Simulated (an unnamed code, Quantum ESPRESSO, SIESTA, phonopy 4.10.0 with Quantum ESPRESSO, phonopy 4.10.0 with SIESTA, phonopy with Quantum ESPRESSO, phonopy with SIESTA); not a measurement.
# BaBe (Pm-3m): what a setting does to phonons from forces

Which setting is enough for the force constants of BaBe (Pm-3m)?

Program: Quantum ESPRESSO 7.5. Level of theory: DFT PBE, plane waves, GBRV ultrasoft pseudopotentials (first level). Results are calculated unless marked as measured.

The structure was built from a prototype and need not be the compound's stable phase.

### 1. Set-up

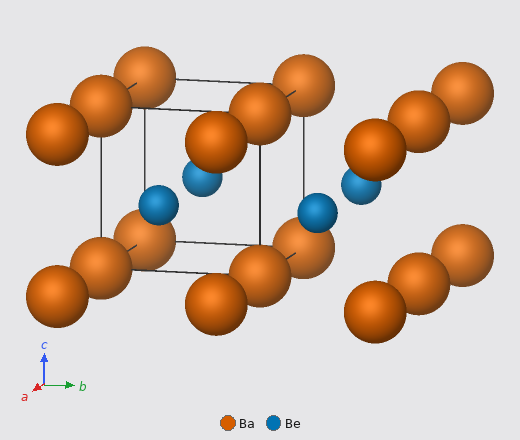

The starting structure, seen slightly off an axis (barium orange, beryllium blue). 2×2×1 cells are drawn. Some periodic images of atoms are drawn too.

### 2. A first look

A cheap run with smearing and empty bands tells whether the crystal has a gap, which sets the smearing width and the k meshes later on.

This step: DFT PBE, scalar-relativistic, plane waves, PAW; PAW set soft_1 (unnamed code).

Input file input.yaml:

```yaml
crystal:
  lattice:
    - [4.07062084, 0.0, 0.0]
    - [0.0, 4.07062084, 0.0]
    - [0.0, 0.0, 4.07062084]
  atoms:
    - { symbol: Ba, position: [0.0, 0.0, 0.0] }
    - { symbol: Be, position: [0.5, 0.5, 0.5] }
kpoints:
  mp_grid: { grid: [4, 4, 4] }
hamiltonian:
  xc: pbe
  pseudopotentials: { kind: paw, paw: { folder: soft_1 } }
scf:
  occupations: { method: gaussian, width: 0.1 }
output:
  forces: true
  stress: true
  eigenvalues: true
```

On the command line:

```console
$ dft run input.yaml --threads 4 --pin off --max-ram 9216MiB --backend cpu --events-out ev --progress --plain --runs-dir out
```

Numbers of over 12 decimals in the logs are rounded to 6 here.

Output:

```text
Engine: dft, aarch64-unknown-linux-gnu
Pseudopotentials: kind: paw
Pseudopotential: Ba, paw, valence charge 10, recommended cutoff 420 eV (normal), soft_1/Ba.paw
Pseudopotential: Be, paw, valence charge 2, recommended cutoff 420 eV (normal), soft_1/Be.paw
Functional definition: PBE
  parameter kappa = 0.804
  parameter beta = 0.066725
  exchange = pbe_x(kappa = kappa, mu = beta*pi^2/3)
  correlation = pbe_c(beta = beta)
Crystal: 2 atoms, lattice volume = 67.450 Å³
Basis set: ecut = 420 eV, 1357 PW (Γ), exchange–correlation on 60×60×60 points (8 copies of the dense FFT grid, shifted against one another)
Bands: 10, of which v1, the nominal top of the filled ones, is band 6 counted from 1 (5 counted from 0)
Symmetry: 48 space group operations
Space group: Pm-3m (ITA 221), of the structure as read, at distance tolerance 4.1e-5 Å
k-points: 10 of 64
Non-local potential: Ba, projectors of the file, l = 0: 3, l = 1: 2, l = 2: 2, l = 3: 2
[...]
E_smearing   = -0.011021  (= −TS)
  E_closure    = -0.000000  (closes the sum)
  Σ components = -6041.192091   (vs F -6041.192091, Δ=0.00e0)
--- Forces (eV/Å), atoms counted from 1 ---
  atom   1  Ba    -0.00000000     0.00000000     0.00000000
  atom   2  Be     0.00000000     0.00000000     0.00000000
  max |Σ_I F_I| component: 2.22e-31 eV/Å
--- Stress (GPa, compression-positive) ---
       -2.386087      -0.000000       0.000000
       -0.000000      -2.386087       0.000000
        0.000000       0.000000      -2.386087
  P = ⅓ Tr σ = -2.3861 GPa (-23.861 kbar)
--- Band table (eV; the first three rows and the last of 10) ---
  k-point 0: bands = ["-22.0695", "-7.0235", "-7.0235", "-7.0235", "1.6733", "6.7396", "6.7396", "8.8122", "8.8122", "8.8122"]
  k-point 1: bands = ["-22.0476", "-7.3449", "-6.9923", "-6.9923", "2.3751", "6.0650", "7.0579", "8.0658", "8.0658", "9.3078"]
  k-point 2: bands = ["-22.0255", "-7.6378", "-6.9607", "-6.9607", "3.7773", "4.3134", "7.4896", "7.5152", "7.5152", "10.9432"]
  k-point 9: bands = ["-21.9418", "-7.4349", "-7.4349", "-7.4349", "4.8794", "4.8794", "4.8794", "5.2736", "11.7530", "11.7530"]
[key lines of the parts left out:]
SCF converged after 7 iterations
Free energy (F): -6041.192091 eV
Fermi energy:    5.980117 eV
```

It took 0.39 s on 4 threads of Arm Neoverse V1, shared host; peak memory 0.3 GiB; 1 s of CPU time.

Worked out from the results:

* pressure: -2.386 GPa
* volume per atom: 33.73 Å³
* gap on the k-mesh: 0 eV

No gap opens on this mesh, so smearing is kept; the start stands at -2.4 GPa.

### 3. The level's own cell, Quantum ESPRESSO PBE

A level has its own equilibrium cell, which is sought here; levels that aren't relaxed below take the first one's cell. Plane waves with GBRV ultrasoft potentials: the basis doesn't move with the atoms and converges with the cutoff.

This step: DFT PBE, plane waves, GBRV ultrasoft pseudopotentials (Quantum ESPRESSO 7.5).

Input file relax.py:

```python
import os
import numpy as np
from ase.io import read, write
from ase.calculators.espresso import Espresso, EspressoProfile
from ase.constraints import FixSymmetry
from ase.optimize import BFGS
from ase.filters import FrechetCellFilter

def calculator(label):
    return Espresso(profile=EspressoProfile(command='mpirun -n 4 pw.x -nk 4', pseudo_dir=os.path.abspath('pseudo')), directory=label,
                    pseudopotentials={'Ba': 'Ba.upf', 'Be': 'Be.upf'}, kpts=(10, 10, 10),
                    input_data=dict(ecutwfc=61.0, ecutrho=366.0, occupations='smearing', smearing='fd', degauss=0.00735, conv_thr=1e-10,
                                    mixing_beta=0.7, electron_maxstep=200, tprnfor=True, tstress=True, disk_io='none'))

atoms = read('POSCAR')
atoms.set_constraint(FixSymmetry(atoms, symprec=1e-3))
atoms.calc = calculator('relax')
opt = BFGS(FrechetCellFilter(atoms), trajectory='relax.traj')
if not opt.run(fmax=0.002, steps=80):
    raise RuntimeError('relaxation not converged')
print('cell', atoms.cell.cellpar().round(4), 'volume per atom', round(atoms.get_volume() / len(atoms), 4))
```

Input file POSCAR:

```
Ba Be
 1.0000000000000000
     4.0706208400000001    0.0000000000000000    0.0000000000000000
     0.0000000000000000    4.0706208400000001    0.0000000000000000
     0.0000000000000000    0.0000000000000000    4.0706208400000001
 Ba  Be 
   1   1
Direct
  0.0000000000000000  0.0000000000000000  0.0000000000000000
  0.5000000000000000  0.5000000000000000  0.5000000000000000
```

On the command line:

```console
$ python relax.py
```

Output:

```text
[clock times left out]
Step          Energy          fmax
BFGS:    0    -1339.272522        0.360617
BFGS:    1    -1339.277832        0.331232
BFGS:    2    -1339.304610        0.027628
BFGS:    3    -1339.304815        0.001815
cell [ 3.9528  3.9528  3.9528 90.     90.     90.    ] volume per atom 30.8801
```

Step by step:

```
step  energy less that of the first step (eV)  volume (Å³)
   1                                   0.0000        67.45
   2                                  -0.0053        66.93
   3                                  -0.0321        61.35
   4                                  -0.0323        61.76
```

```
conventional cell, symmetrised  before  after  change
                         a (Å)   4.071  3.953  -2.9 %
                         b (Å)   4.071  3.953  -2.9 %
                         c (Å)   4.071  3.953  -2.9 %
              volume (Å³/atom)   33.73  30.88  -8.4 %
```

Final coordinates:

```cif
data_structure
_symmetry_space_group_name_H-M 'P 1'
_symmetry_Int_Tables_number 1
_cell_length_a 3.9528
_cell_length_b 3.9528
_cell_length_c 3.9528
_cell_angle_alpha 90.000
_cell_angle_beta 90.000
_cell_angle_gamma 90.000
_cell_volume 61.76
loop_
_atom_site_label
_atom_site_type_symbol
_atom_site_fract_x
_atom_site_fract_y
_atom_site_fract_z
_atom_site_occupancy
Ba1 Ba 0.00000 0.00000 0.00000 1
Be2 Be 0.50000 0.50000 0.50000 1
```

Worked out from the results:

| Property | Result |
| --- | --- |
| volume per atom | 30.88 Å³ |

The cutoff is raised for this step, since the stress converges more slowly than the forces and a low one would shrink the cell.

### 4. Forces on displaced atoms, Quantum ESPRESSO PBE (own cell)

At the zone centre all cells move alike, so single atoms of the unit cell are moved, by 0.02 Å along the few directions that symmetry leaves unlike. A plane-wave run of another program serves as the yardstick of the series.

Input file forces.py:

```python
import os
import numpy as np
from ase.io import read, write
from ase.calculators.espresso import Espresso, EspressoProfile
from glob import glob

def calculator(label):
    return Espresso(profile=EspressoProfile(command='mpirun -n 4 pw.x -nk 4', pseudo_dir=os.path.abspath('pseudo')), directory=label,
                    pseudopotentials={'Ba': 'Ba.upf', 'Be': 'Be.upf'}, kpts=(10, 10, 10),
                    input_data=dict(ecutwfc=45.0, ecutrho=270.0, occupations='smearing', smearing='fd', degauss=0.00735, conv_thr=1e-10,
                                    mixing_beta=0.7, electron_maxstep=200, tprnfor=True, tstress=False, disk_io='none'))

forces = []
for name in sorted(glob('POSCAR-*')):
    atoms = read(name, format='vasp')
    atoms.calc = calculator(name.replace('POSCAR', 'disp'))
    forces.append(atoms.get_forces())
    print(name, 'energy', round(atoms.get_potential_energy(), 6), 'eV  largest force', round(float(abs(forces[-1]).max()), 5), 'eV/A', flush=True)
np.save('forces.npy', np.array(forces))
```

Input file POSCAR:

```
Ba Be
 1.0000000000000000
     3.9527833999999999    0.0000000000000000    0.0000000000000000
     0.0000000000000000    3.9527833999999999    0.0000000000000000
     0.0000000000000000    0.0000000000000000    3.9527833999999999
 Ba  Be 
   1   1
Direct
  0.0000000000000000  0.0000000000000000  0.0000000000000000
  0.4999999999999999  0.4999999999999999  0.4999999999999999
```

Input file displace.py:

```python
import phonopy
from phonopy.interface.calculator import read_crystal_structure, write_supercells_with_displacements

cell, info = read_crystal_structure('POSCAR', interface_mode='vasp')
ph = phonopy.Phonopy(cell, supercell_matrix=[1, 1, 1], primitive_matrix='P')
ph.generate_displacements(distance=0.02)
write_supercells_with_displacements('vasp', ph.supercell, ph.supercells_with_displacements)
ph.save('phonopy_disp.yaml')
print(len(ph.supercells_with_displacements), 'displaced supercells of', len(ph.supercell), 'atoms')
```

On the command line:

```console
$ python displace.py
$ python forces.py
```

Output:

```text
POSCAR-001 energy -1339.302019 eV  largest force 0.03765 eV/A
POSCAR-002 energy -1339.301993 eV  largest force 0.03879 eV/A
```

The largest force component is 0.039 eV/Å. The forces are taken at 45 Ry, well under the cutoff of the relaxation, so they carry a larger basis error.

### 5. From forces to phonons, Quantum ESPRESSO PBE (own cell)

Forces over shifts give the constants, symmetry fills in the rest, and the drift of the forces is removed so that the acoustic modes vanish at Γ.

Input file phonons.py:

```python
import numpy as np
import phonopy

ph = phonopy.load('phonopy_disp.yaml', produce_fc=False, is_nac=False)
f = np.load('forces.npy')
ph.forces = f - f.mean(axis=1, keepdims=True)
ph.produce_force_constants()
ph.symmetrize_force_constants()
ph.run_qpoints([[0, 0, 0]])
print('THz', np.round(ph.qpoints.frequencies[0], 3))
ph.set_irreps([0, 0, 0], degeneracy_tolerance=0.05)
ph.show_irreps()
```

On the command line:

```console
$ python phonons.py
```

Output:

```text
THz [-0.     0.     0.     7.432  7.432  7.432]

-------------------------------
  Irreducible representations
-------------------------------
q-point: [0. 0. 0.]
Point group: m-3m
Point group at q-point: m-3m

Original rotation matrices:

     1         2         3         4         5         6
 --------  --------  --------  --------  --------  --------
  1  0  0  -1  0  0   0 -1  0   0  1  0  -1  0  0   1  0  0
  0  1  0   0 -1  0   1  0  0  -1  0  0   0 -1  0   0  1  0
  0  0  1   0  0 -1   0  0  1   0  0 -1   0  0  1   0  0 -1

     7         8         9        10        11        12
 --------  --------  --------  --------  --------  --------
  0  1  0   0 -1  0   1  0  0  -1  0  0   0 -1  0   0  1  0
 -1  0  0   1  0  0   0 -1  0   0  1  0  -1  0  0   1  0  0
  0  0  1   0  0 -1   0  0 -1   0  0  1   0  0 -1   0  0  1

    13        14        15        16        17        18
 --------  --------  --------  --------  --------  --------
 -1  0  0   1  0  0   0  1  0   0 -1  0   0  0  1   0  0 -1
  0  1  0   0 -1  0   1  0  0  -1  0  0   1  0  0  -1  0  0
  0  0 -1   0  0  1   0  0 -1   0  0  1   0  1  0   0 -1  0

    19        20        21        22        23        24
 --------  --------  --------  --------  --------  --------
  0  0  1   0  0 -1   0  0  1   0  0 -1   0  0  1   0  0 -1
  0 -1  0   0  1  0  -1  0  0   1  0  0   0  1  0   0 -1  0
  1  0  0  -1  0  0   0 -1  0   0  1  0  -1  0  0   1  0  0

    25        26        27        28        29        30
 --------  --------  --------  --------  --------  --------
  0  0 -1   0  0  1   0  0 -1   0  0  1   0  0 -1   0  0  1
  1  0  0  -1  0  0   0 -1  0   0  1  0  -1  0  0   1  0  0
  0 -1  0   0  1  0  -1  0  0   1  0  0   0  1  0   0 -1  0

    31        32        33        34        35        36
 --------  --------  --------  --------  --------  --------
  0  0 -1   0  0  1   0  1  0   0 -1  0   1  0  0  -1  0  0
[...]
37        38        39        40        41        42
 --------  --------  --------  --------  --------  --------
[...]
43        44        45        46        47        48
 --------  --------  --------  --------  --------  --------
[...]
Transformation matrix:

 1.000  0.000  0.000
 0.000  1.000  0.000
 0.000  0.000  1.000

Rotation matrices after transformation matrix:

     E         i        C4        S4       C4^2       sgh
 --------  --------  --------  --------  --------  --------
[...]
C4        S4       C4^2       sgh       C2        sgd
 --------  --------  --------  --------  --------  --------
[...]
C4^2       sgh       C2        sgd       C3        S6
 --------  --------  --------  --------  --------  --------
[...]
C2        sgd       C3        S6        C4        S4
 --------  --------  --------  --------  --------  --------
[...]
C3        S6        C2        sgd       C3        S6
 --------  --------  --------  --------  --------  --------
[...]
C4        S4        C3        S6        C4        S4
 --------  --------  --------  --------  --------  --------
[...]
0  1  0   0 -1  0   0  0  1   0  0 -1   0  0  1   0  0 -1
  1  0  0  -1  0  0   1  0  0  -1  0  0   0 -1  0   0  1  0

    C3        S6        C2        sgd       C3        S6
 --------  --------  --------  --------  --------  --------
  0 -1  0   0  1  0  -1  0  0   1  0  0   0 -1  0   0  1  0
  0  0  1   0  0 -1   0  0  1   0  0 -1   0  0 -1   0  0  1
 -1  0  0   1  0  0   0  1  0   0 -1  0   1  0  0  -1  0  0

    C2        sgd       C3        S6        C4        S4
 --------  --------  --------  --------  --------  --------
 -1  0  0   1  0  0   0  1  0   0 -1  0   1  0  0  -1  0  0
  0  0 -1   0  0  1   0  0 -1   0  0  1   0  0 -1   0  0  1
  0 -1  0   0  1  0  -1  0  0   1  0  0   0  1  0   0 -1  0

Character table:

  1 (  -0.000): T1u
    ( 3,   0.0) ( 3, 180.0) ( 1,   0.0) ( 1, 180.0) ( 1, 180.0) ( 1,   0.0)
    ( 1,   0.0) ( 1, 180.0) ( 1, 180.0) ( 1,   0.0) ( 1, 180.0) ( 1,   0.0)
    ( 1, 180.0) ( 1,   0.0) ( 1, 180.0) ( 1,   0.0) ( 0,   0.0) ( 0,   0.0)
    ( 1, 180.0) ( 1,   0.0) ( 0,   0.0) ( 0,   0.0) ( 1,   0.0) ( 1, 180.0)
    ( 0,   0.0) ( 0,   0.0) ( 1, 180.0) ( 1,   0.0) ( 0,   0.0) ( 0,   0.0)
    ( 1,   0.0) ( 1, 180.0) ( 0,   0.0) ( 0,   0.0) ( 1,   0.0) ( 1, 180.0)
    ( 0,   0.0) ( 0,   0.0) ( 1, 180.0) ( 1,   0.0) ( 0,   0.0) ( 0,   0.0)
    ( 1, 180.0) ( 1,   0.0) ( 0,   0.0) ( 0,   0.0) ( 1,   0.0) ( 1, 180.0)

  4 (   7.432): T1u
    ( 3,   0.0) ( 3, 180.0) ( 1,   0.0) ( 1, 180.0) ( 1, 180.0) ( 1,   0.0)
    ( 1,   0.0) ( 1, 180.0) ( 1, 180.0) ( 1,   0.0) ( 1, 180.0) ( 1,   0.0)
    ( 1, 180.0) ( 1,   0.0) ( 1, 180.0) ( 1,   0.0) ( 0,   0.0) ( 0,   0.0)
    ( 1, 180.0) ( 1,   0.0) ( 0,   0.0) ( 0,   0.0) ( 1,   0.0) ( 1, 180.0)
    ( 0,   0.0) ( 0,   0.0) ( 1, 180.0) ( 1,   0.0) ( 0,   0.0) ( 0,   0.0)
    ( 1,   0.0) ( 1, 180.0) ( 0,   0.0) ( 0,   0.0) ( 1,   0.0) ( 1, 180.0)
    ( 0,   0.0) ( 0,   0.0) ( 1, 180.0) ( 1,   0.0) ( 0,   0.0) ( 0,   0.0)
    ( 1, 180.0) ( 1,   0.0) ( 0,   0.0) ( 0,   0.0) ( 1,   0.0) ( 1, 180.0)
```

Worked out from the results:

```yaml
highest_optical_zone_centre_mode_no_lo_to_term: 247.9 cm⁻¹
lowest_optical_zone_centre_mode: 247.9 cm⁻¹
```

No LO-TO term; unit eigenvectors of the mass-weighted matrix. Modes at Γ, with each element's share of the kinetic energy:

```
mode  frequency (cm⁻¹)  symmetry  Ba %  Be %
   1               0.0       T1u    94     6
   2               0.0       T1u    94     6
   3               0.0       T1u    94     6
   4             247.9       T1u     6    94
   5             247.9       T1u     6    94
   6             247.9       T1u     6    94
```

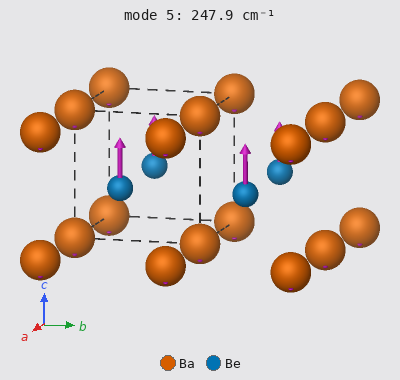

Displacement patterns of mode 5 at Γ; arrows are exaggerated. 2×2×1 cells are drawn. Some periodic images of atoms are drawn too.

The lowest optical mode at Γ lies at 248 cm⁻¹.

### 6. Displaced cells, shift 0.02 Å

A small shift can drown in the noise of the forces and a large one picks up anharmonic terms, so the shift is scanned. Strictly confined atomic orbitals (DZ) keep the basis small; forces then carry an error of the basis and a ripple from the real-space grid.

This step: DFT PBE, numerical atomic orbitals (DZ), PseudoDojo norm-conserving pseudopotentials converted to PSML (SIESTA 5.4.2).

Input file forces.py:

```python
import os
import numpy as np
from ase.io import read, write
from ase.units import Rydberg
from ase.calculators.siesta import Siesta
from ase.calculators.siesta.parameters import Species
from glob import glob

def calculator(label):
    return Siesta(label='siesta', directory=label, command='mpirun -n 4 siesta < PREFIX.fdf > PREFIX.out', xc='PBE', basis_set='DZ',
                  energy_shift=0.002 * Rydberg, mesh_cutoff=800 * Rydberg, spin='non-polarized', pseudo_path=os.path.abspath('pseudo'), symlink_pseudos=True,
                  species=[Species(symbol=e, basis_set='DZ', pseudopotential=e + '.psml') for e in ['Ba', 'Be']],
                  fdf_arguments={'kgrid.MonkhorstPack': ['10 0 0 0.0', '0 10 0 0.0', '0 0 10 0.0'], 'SCF.DM.Tolerance': 1e-6, 'MaxSCFIterations': 200, 'SCF.MustConverge': True,
                                 'ElectronicTemperature': '0.1 eV', 'SCF.Mixer.Weight': 0.2, 'SCF.Mixer.History': 8, 'Diag.ParallelOverK': True, 'PAO.Polarization.NonPerturbative': True,
                                 'Grid.CellSampling': ['0.5 0.5 0.0', '0.5 0.0 0.5', '0.0 0.5 0.5']})

forces = []
for name in sorted(glob('POSCAR-*')):
    atoms = read(name, format='vasp')
    atoms.calc = calculator(name.replace('POSCAR', 'disp'))
    forces.append(atoms.get_forces())
    print(name, 'energy', round(atoms.get_potential_energy(), 6), 'eV  largest force', round(float(abs(forces[-1]).max()), 5), 'eV/A', flush=True)
np.save('forces.npy', np.array(forces))
```

POSCAR is that of step 4.

displace.py is that of step 4.

On the command line:

```console
$ python displace.py
$ python forces.py
```

Output:

```text
POSCAR-001 energy -1134.01419 eV  largest force 0.08274 eV/A
POSCAR-002 energy -1134.014187 eV  largest force 0.08275 eV/A
```

The largest force component is 0.083 eV/Å.

### 7. Force constants by phonopy, shift 0.02 Å

phonons.py is that of step 5.

On the command line:

```console
$ python phonons.py
```

Output:

```text
THz [-0.    -0.     0.    10.932 10.932 10.932]

-------------------------------
  Irreducible representations
-------------------------------
q-point: [0. 0. 0.]
Point group: m-3m
Point group at q-point: m-3m

Original rotation matrices:

     1         2         3         4         5         6
 --------  --------  --------  --------  --------  --------
  1  0  0  -1  0  0   0 -1  0   0  1  0  -1  0  0   1  0  0
  0  1  0   0 -1  0   1  0  0  -1  0  0   0 -1  0   0  1  0
  0  0  1   0  0 -1   0  0  1   0  0 -1   0  0  1   0  0 -1

     7         8         9        10        11        12
 --------  --------  --------  --------  --------  --------
[...]
13        14        15        16        17        18
 --------  --------  --------  --------  --------  --------
[...]
37        38        39        40        41        42
[...]
43        44        45        46        47        48
[...]
Transformation matrix:

 1.000  0.000  0.000
 0.000  1.000  0.000
 0.000  0.000  1.000

[...]
C4        S4       C4^2       sgh       C2        sgd
[...]
C4^2       sgh       C2        sgd       C3        S6
[...]
C2        sgd       C3        S6        C4        S4
[...]
C3        S6        C2        sgd       C3        S6
[...]
C4        S4        C3        S6        C4        S4
[...]
C3        S6        C2        sgd       C3        S6
 --------  --------  --------  --------  --------  --------
[...]
C2        sgd       C3        S6        C4        S4
 --------  --------  --------  --------  --------  --------
[...]
0  0 -1   0  0  1   0  0 -1   0  0  1   0  0 -1   0  0  1
  0 -1  0   0  1  0  -1  0  0   1  0  0   0  1  0   0 -1  0

Character table:

  1 (  -0.000): T1u
    ( 3,   0.0) ( 3, 180.0) ( 1,   0.0) ( 1, 180.0) ( 1, 180.0) ( 1,   0.0)
    ( 1,   0.0) ( 1, 180.0) ( 1, 180.0) ( 1,   0.0) ( 1, 180.0) ( 1,   0.0)
    ( 1, 180.0) ( 1,   0.0) ( 1, 180.0) ( 1,   0.0) ( 0,   0.0) ( 0,   0.0)
[...]
4 (  10.932): T1u
[...]
( 0,   0.0) ( 0,   0.0) ( 1, 180.0) ( 1,   0.0) ( 0,   0.0) ( 0,   0.0)
    ( 1, 180.0) ( 1,   0.0) ( 0,   0.0) ( 0,   0.0) ( 1,   0.0) ( 1, 180.0)
```

The highest optical mode goes from 248 cm⁻¹ in the first run to 365 cm⁻¹ in the same cell.

(Continued in part 2 of 3.)

[Host names and launcher messages were left out of these logs when they were recorded.]

[Logs are printed without paths, hosts, clocks, repeated set-up lines and the standing remarks that a program may print on its own settings, such as how far it seeks lower states.]

[Hosts, paths, dates, database ids (printed as entryN), source tags and the programs' standing remarks are cut or masked in the printed files.]
